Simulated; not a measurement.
```xyz
4
charge -1, multiplicity 1
O     0.5076   -1.4395    1.0618
Al    0.2626   -0.0258    0.2043
Br   -1.8090    0.2496   -0.9961
H     1.0091    1.1432   -0.3653
```

Geometry: atoms displaced at random (about 0.13 Å) from a stationary point of GFN2-xTB.

Describe the molecule in this file.

The species is AlBrHO(-). Its SMILES string is `[O-][AlH][Br]`. Coordination: 1 Al trigonal planar.

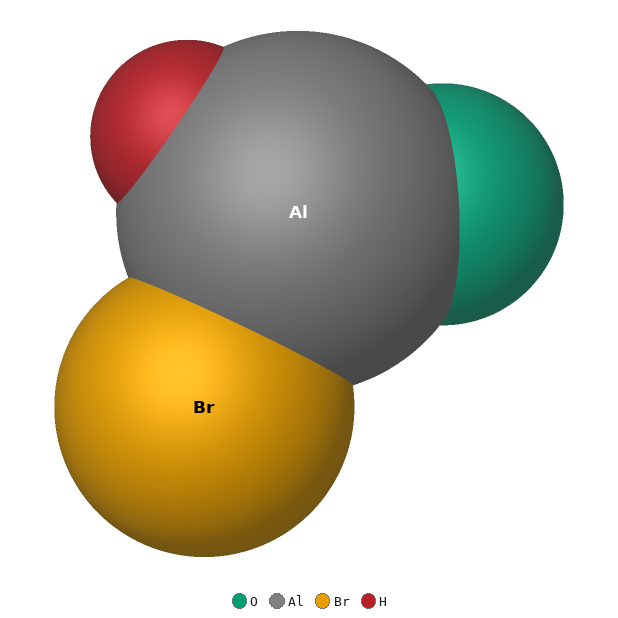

The picture comes from a calculation with the program.

Time and hardware: the r2SCAN-D4/def2-TZVPPD run behind this (4 atoms in its input) took 2.4 s (wall time) on 4 threads (processor not recorded). The program was a development build.
